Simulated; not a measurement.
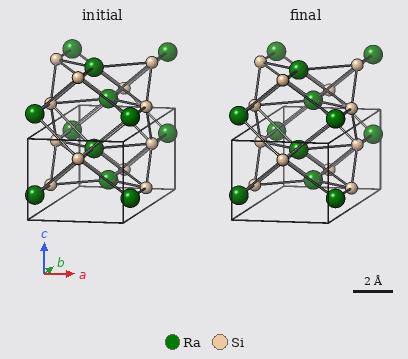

The structure of a crystal of RaSi (built on the CrB type) before (left) and after (right) a relaxation, at one scale.

Style: ball-and-stick. Shown: the conventional cell (2 times the calculation's cell), repeated 1 × 1 × 2 with one cell outlined, slightly off an axis. Lengths and directions refer to the drawn axes.

The calculation used an electronic-structure code, DFT PBE, scalar-relativistic, plane waves, PAW. Settings: plane-wave cutoff 600 eV; k-point mesh 8 × 8 × 8; occupations gaussian; smearing width 0.05 eV; no spin polarisation; cell relaxed at fixed volume; force threshold 0.01 eV/Å; at most 40 steps.

Summarise the run.

Answer. The largest moves relative to the cell, 0.013 Å, are those of Si atoms. Largest moves by element: Si 0.013 Å, Ra 0.008 Å. The drawn cell changes at constant volume: a 5.135 → 5.200 Å (+1.3 %), b 12.499 → 12.575 Å (+0.6 %), c 4.305 → 4.225 Å (−1.8 %). Near-neighbour distances that change, for instance: Ra–Si 3.530 → 3.578 Å, Si–Si 2.551 → 2.536 Å. The space group stays Cmcm (No. 63). After 3 accepted moves (4 points after the start) the energy has fallen by 2.8 meV per atom. Largest force component: 0.089 eV/Å at the start, 0.003 eV/Å at the end. Pressure: −0.29 GPa at the start and −0.40 GPa at the end. At 1 point the geometry stayed and the basis and grid were re-selected for the new cell (energy shift of less than 0.05 meV per atom at most each time).

The PBE fixed-volume relaxation behind this (4 atoms in its input) took 3 min of wall time on 2 threads (processor not recorded). The program was a development build.
